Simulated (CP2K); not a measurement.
# CH5ClNOSi (SMILES CO[Si](N)Cl), step by step, part 2 of 2

CP2K 2026.2. The steps go on from the part before.

**4. The quartet: a geometry optimisation at AM1 (run 3)**

The input, qs.inp:

```
&GLOBAL
   PROJECT qs
   RUN_TYPE GEO_OPT
   PRINT_LEVEL LOW
&END GLOBAL

&FORCE_EVAL
   METHOD QUICKSTEP
   &DFT
      MULTIPLICITY 4
      UNRESTRICTED_KOHN_SHAM T
      &QS
         METHOD AM1
         EPS_DEFAULT 1.0E-10
         &SE
            &COULOMB
               CUTOFF [angstrom] 50
               RC_RANGE [angstrom] 0
            &END COULOMB
            &EXCHANGE
               CUTOFF [angstrom] 50
               RC_RANGE [angstrom] 0
            &END EXCHANGE
         &END SE
      &END QS
      &POISSON
         PERIODIC NONE
         POISSON_SOLVER ANALYTIC
      &END POISSON
      &SCF
         SCF_GUESS ATOMIC
         EPS_SCF 1.0E-07
         MAX_SCF 150
         ADDED_MOS 2
         &DIAGONALIZATION
            ALGORITHM STANDARD
         &END DIAGONALIZATION
         &MIXING
            METHOD DIRECT_P_MIXING
            ALPHA 0.4
         &END MIXING
      &END SCF
      &PRINT
         &MOMENTS
            PERIODIC F
            REFERENCE COM
            MAX_MOMENT 1
         &END MOMENTS
         &MULLIKEN OFF
         &END MULLIKEN
         &HIRSHFELD OFF
         &END HIRSHFELD
      &END PRINT
   &END DFT
   &SUBSYS
      &CELL
         ABC 20.1 19.8 20.6
         PERIODIC NONE
      &END CELL
      &COORD
         C      8.974465     9.921970    11.542403
         O      9.980033     9.236922    10.859501
         Si    10.642968    10.043404     9.431236
         N     11.669957     8.970813     8.673638
         Cl    11.467007    11.868223     9.849735
         H      8.048590     9.997386    10.915258
         H      8.756956     9.314077    12.460372
         H      9.314555    10.947184    11.841686
         H     11.917999     8.087835     9.040525
         H     12.119670     9.145538     7.813056
      &END COORD
      &TOPOLOGY
         &CENTER_COORDINATES
         &END CENTER_COORDINATES
      &END TOPOLOGY
   &END SUBSYS
&END FORCE_EVAL

&MOTION
   &GEO_OPT
      OPTIMIZER LBFGS
      MAX_ITER 100
      MAX_FORCE 4.5E-04
      RMS_FORCE 3.0E-04
   &END GEO_OPT
   &PRINT
      &TRAJECTORY
         &EACH
            GEO_OPT 1
         &END EACH
      &END TRAJECTORY
      &FORCES ON
         &EACH
            GEO_OPT 1
         &END EACH
      &END FORCES
      &RESTART OFF
      &END RESTART
      &RESTART_HISTORY OFF
      &END RESTART_HISTORY
   &END PRINT
&END MOTION
```

Command:

```console
$ OMP_NUM_THREADS=1 cp2k.psmp qs.inp > qs.out
```

What it wrote:

```text
CP2K| version string:                                       CP2K version 2026.2
[...]
 GLOBAL| Method name                                                        CP2K
[...]
 GLOBAL| Run type                                                        GEO_OPT
[...]
                             - Atoms:                                         10
[...]
                             - Spherical basis functions:                     25
[...]
 Number of electrons:                                                         17
[...]
     1 P_Mix/Diag. 0.40E+00    0.0     0.37712730       -36.9756168132 -3.70E+01
[...]
  *** SCF run converged in    74 steps ***
[...]
 ENERGY| Total FORCE_EVAL ( QS ) energy [hartree]            -43.431135687834335
[...]
 OPT| Step number                                                              1
[...]
 OPT| Total energy [hartree]                                      -43.4386769705
[...]
 OPT| Step number                                                             55
[...]
 OPT| Total energy [hartree]                                      -43.4461026284
[...]
 OPT| Step number                                                             56
[...]
 OPT| Total energy [hartree]                                      -43.4461076358
[...]
 ***                    GEOMETRY OPTIMIZATION COMPLETED                      ***
[...]
    47 DIIS/Diag.  0.98E-07    0.0     0.00000010       -43.4461076358  4.26E-14
  *** SCF run converged in    47 steps ***
  Core-core repulsion energy [eV]:                           2084.03593693721086
  Core Hamiltonian energy [eV]:                             -1925.10143624195098
  Two-electron integral energy [eV]:                        -2682.32642529452187
  Electronic energy [eV]:                                   -3266.26464888921191
  Total energy [eV]:                                        -1182.22871195200105
  Atomic reference energy [eV]:                              1179.65286412568776
  Heat of formation [kcal/mol]:                               -59.40046671267510
[...]
 SE_DIPOLE| Moment [Debye]          2.59324299       2.38309859      -1.52465201
 SE_DIPOLE| Derivative [a.u.]       0.00000000       0.00000000       0.00000000
 ENERGY| Total FORCE_EVAL ( QS ) energy [hartree]            -43.446107635836221
[...]
```

Run time: 7.8 s. Hardware: 1 thread of Arm Neoverse V1, shared host.

Step by step:

```
step  energy from the first frame kept (eV)  largest force (eV/Å)
   1                                 0.0000                1.8468
   4                                -0.1379                0.3483
   7                                -0.1578                0.1449
  10                                -0.1664                0.0954
  13                                -0.1705                0.2137
  16                                -0.1792                0.1611
  19                                -0.1809                0.0771
  22                                -0.1833                0.1417
  25                                -0.1849                0.1072
  28                                -0.1854                0.0398
  31                                -0.1861                0.0447
  34                                -0.1872                0.0732
  37                                -0.1888                0.1130
  40                                -0.1911                0.0679
  43                                -0.1937                0.1701
  46                                -0.1952                0.0595
  49                                -0.1967                0.2416
  52                                -0.1997                0.1533
  55                                -0.2021                0.0330
  57                                -0.2022                0.0236
```

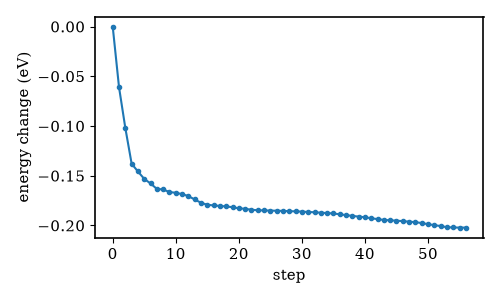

Energy along the run.

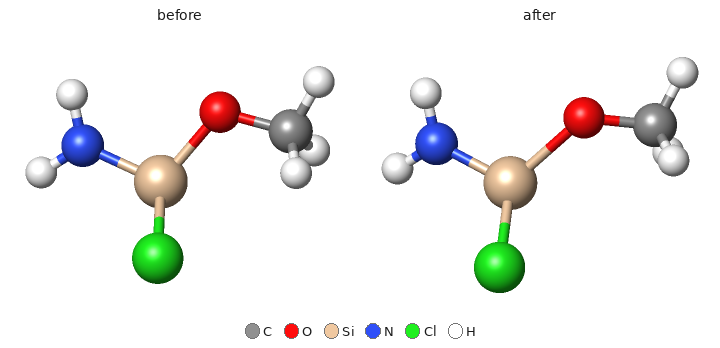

Before and after, at one scale.

After the run. Bond lengths: C1–O2 1.360 Å, O2–Si3 1.963 Å, Si3–N4 1.666 Å, Si3–Cl5 2.039 Å, C1–H6 1.122 Å, C1–H7 1.122 Å, C1–H8 1.137 Å, N4–H9 0.986 Å, N4–H10 0.986 Å. Some angles: C1–O2–Si3 126.6°, O2–Si3–N4 114.5°, O2–Si3–Cl5 111.5°, N4–Si3–Cl5 117.3°, O2–C1–H6 112.1°, O2–C1–H7 111.0°, O2–C1–H8 105.6°, Si3–N4–H9 123.9°, Si3–N4–H10 124.1°, H6–C1–H7 111.5°.

**5. Energy and forces at AM1 (run 4)**

The input, calc.inp:

```
&GLOBAL
   PROJECT_NAME calc
   RUN_TYPE ENERGY_FORCE
   PRINT_LEVEL MEDIUM
&END GLOBAL

&FORCE_EVAL
   METHOD Quickstep
   &DFT
      CHARGE 0
      MULTIPLICITY 2
      LSD T
      &QS
         METHOD AM1
         EPS_DEFAULT 1.0E-10
         &SE
            &COULOMB
               CUTOFF [angstrom] 50
               RC_RANGE [angstrom] 0
            &END COULOMB
            &EXCHANGE
               CUTOFF [angstrom] 50
               RC_RANGE [angstrom] 0
            &END EXCHANGE
         &END SE
      &END QS
      &POISSON
         PERIODIC NONE
         POISSON_SOLVER ANALYTIC
      &END POISSON
      &SCF
         SCF_GUESS ATOMIC
         EPS_SCF 1.0E-07
         MAX_SCF 100
         ADDED_MOS 2
         &DIAGONALIZATION
            ALGORITHM STANDARD
         &END DIAGONALIZATION
         &MIXING
            METHOD DIRECT_P_MIXING
            ALPHA 0.4
         &END MIXING
      &END SCF
      &PRINT
         &MOMENTS
            PERIODIC F
            REFERENCE COM
            MAX_MOMENT 1
         &END MOMENTS
         &MO ON
            ENERGIES T
            OCCUPATION_NUMBERS T
            NDIGITS 6
            &EACH
               QS_SCF 0
            &END EACH
            ADD_LAST NUMERIC
         &END MO
         &HIRSHFELD OFF
         &END HIRSHFELD
      &END PRINT
   &END DFT
   &SUBSYS
      &CELL
         ABC [angstrom] 19.9 19.9 20.7
         PERIODIC NONE
      &END CELL
      &COORD
         C      8.846962     9.796260    11.809902
         O     10.051575     9.441009    11.287338
         Si    10.798882    10.024140     9.568622
         N     11.669369     8.856076     8.761277
         Cl    11.629104    11.881700     9.705898
         H      8.073685     9.959369    11.013978
         H      8.502565     9.047774    12.571693
         H      9.022064    10.789364    12.335360
         H     11.951412     8.002960     9.166741
         H     12.005281     8.954408     7.839462
      &END COORD
      &TOPOLOGY
         &CENTER_COORDINATES
         &END CENTER_COORDINATES
      &END TOPOLOGY
   &END SUBSYS
   &PRINT
      &FORCES ON
      &END FORCES
   &END PRINT
&END FORCE_EVAL
```

Command:

```console
$ OMP_NUM_THREADS=1 cp2k.psmp -i calc.inp -o calc.out
```

What it wrote:

```text
CP2K| version string:                                       CP2K version 2026.2
[...]
 GLOBAL| Method name                                                        CP2K
[...]
 GLOBAL| Run type                                                   ENERGY_FORCE
[...]
                             - Atoms:                                         10
[...]
                             - Spherical basis functions:                     25
[...]
 Number of electrons:                                                         16
[...]
     1 P_Mix/Diag. 0.40E+00    0.0     0.37618815       -37.0059049425 -3.70E+01
[...]
    27 DIIS/Diag.  0.26E-07    0.0     0.00000007       -43.5337731231 -1.42E-14
  *** SCF run converged in    27 steps ***
  Core-core repulsion energy [eV]:                           2084.03604693154421
  Core Hamiltonian energy [eV]:                             -1947.67485537416906
  Two-electron integral energy [eV]:                        -2641.95080546967756
  Electronic energy [eV]:                                   -3268.65025810900806
  Total energy [eV]:                                        -1184.61421117746386
  Atomic reference energy [eV]:                              1179.65286412568776
  Heat of formation [kcal/mol]:                              -114.41139006292674
[...]
 SE_DIPOLE| Moment [Debye]          0.24603210       2.17095973       2.03160439
 SE_DIPOLE| Derivative [a.u.]       0.00000000       0.00000000       0.00000000
 ENERGY| Total FORCE_EVAL ( QS ) energy [hartree]            -43.533773123120504
 FORCES| Atomic forces [hartree/bohr]
 FORCES|   Atom     x               y               z               |f|
 FORCES|      1 -1.26171982E-02  3.58388255E-02 -2.35762873E-03   3.80680117E-02
 FORCES|      2  6.12233235E-02 -1.47399024E-02 -5.87936134E-02   8.61524755E-02
 FORCES|      3 -3.79730210E-02 -7.39723485E-03  4.82274429E-02   6.18268199E-02
 FORCES|      4 -2.99377410E-03  2.58044130E-03  1.38506604E-02   1.44035465E-02
 FORCES|      5 -3.87224348E-04 -5.47287258E-03  1.54826415E-03   5.70082441E-03
 FORCES|      6 -3.40905263E-03 -3.27932861E-03  2.22020228E-03   5.22541234E-03
 FORCES|      7  4.72240786E-03 -3.65463974E-03 -5.53726521E-03   8.14363762E-03
 FORCES|      8 -9.24546417E-03 -1.86881693E-03  2.32694222E-03   9.71523260E-03
 FORCES|      9  6.42265748E-04 -2.89648309E-03 -7.83230719E-04   3.06848007E-03
 FORCES|     10  3.77372845E-05  8.90011412E-04 -7.01773922E-04   1.13403309E-03
 FORCES| Sum     8.32667268E-17  9.43689571E-16 -6.07153217E-16
 FORCES| Total atomic force                                       1.12521926E-15
[...]
```

Run time: 0.32 s. Hardware: 1 thread of Arm Neoverse V1, shared host.

**6. Outcome**

What follows sums up all 2 parts.

```
                                                              quantity            value
                                   run 1, AM1: total energy at the end     -43.55916 Eh
                                             run 1, AM1: dipole moment           2.37 D
                                         run 1, AM1: heat of formation  -130.3 kcal/mol
                                          quartet, run 2: total energy     -43.43114 Eh
                                         quartet, run 2: dipole moment           3.43 D
                    quartet, run 2: HOMO energy (highest over α and β)         -7.06 eV
                     quartet, run 2: LUMO energy (lowest over α and β)         -2.38 eV
             quartet, run 2: heat of formation at this unrelaxed shape   -50.0 kcal/mol
                              quartet, run 2: largest force on an atom       3.526 eV/Å
                               quartet, run 3: total energy at the end     -43.44611 Eh
                                         quartet, run 3: dipole moment           3.84 D
                                     quartet, run 3: heat of formation   -59.4 kcal/mol
                                              run 4, AM1: total energy     -43.53377 Eh
                                             run 4, AM1: dipole moment           2.98 D
                        run 4, AM1: HOMO energy (highest over α and β)         -8.30 eV
                         run 4, AM1: LUMO energy (lowest over α and β)         -0.53 eV
                 run 4, AM1: heat of formation at this unrelaxed shape  -114.4 kcal/mol
                                  run 4, AM1: largest force on an atom       4.430 eV/Å
adiabatic energy of the quartet above the doublet (no zero-point term)         3.076 eV
```

In words: The adiabatic energy of the quartet above the doublet (no zero-point term) is 3.08 eV (71 kcal/mol). The largest force (run 4, AM1) is 4.43 eV/Å: the shape isn't a stationary point for this species at this level. The optimisation (run 1, AM1) took 51 steps. The optimisation (quartet, run 3) took 56 steps.
